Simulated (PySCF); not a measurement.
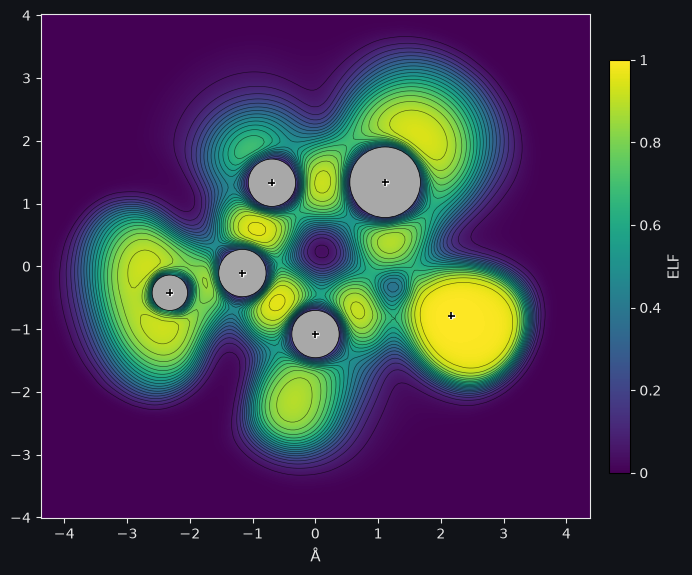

The electron localisation function on a plane through atoms (crosses mark nuclei in the plane; grey discs cover the cores).

Method: PySCF 2.14.0, PBE0/pcSseg-1, SCF density, gas phase, non-relativistic.

Candidates:
A. H$_{8}$NPSi$_{2}$ (SMILES [SiH3]N[SiH2]P)
B. C$_{4}$H$_{6}$F$_{3}$OP (SMILES O=P1(C(F)(F)F)CCC1)
C. C$_{5}$H$_{7}$FOS (SMILES O=C1CS[C@H](CF)C1)

### Which system is this?

Candidate C: C$_{5}$H$_{7}$FOS on the plane of atoms O1, C2 and C8, which holds O, C, S and H. C–O (1.20 Å): the ELF peaks at about 0.85 between the atoms: a short, multiple covalent bond. C–C (1.51 Å): the ELF peaks at about 0.95 between the atoms: localised, covalent bonding.

Time and hardware: 3 timed runs behind this (PBE0/pcSseg-1 NMR shielding; inputs of 12 to 15 atoms) took 20 to 61 s of wall time each, on one thread of Arm Neoverse N1. The hosts were shared, so the times are rough.
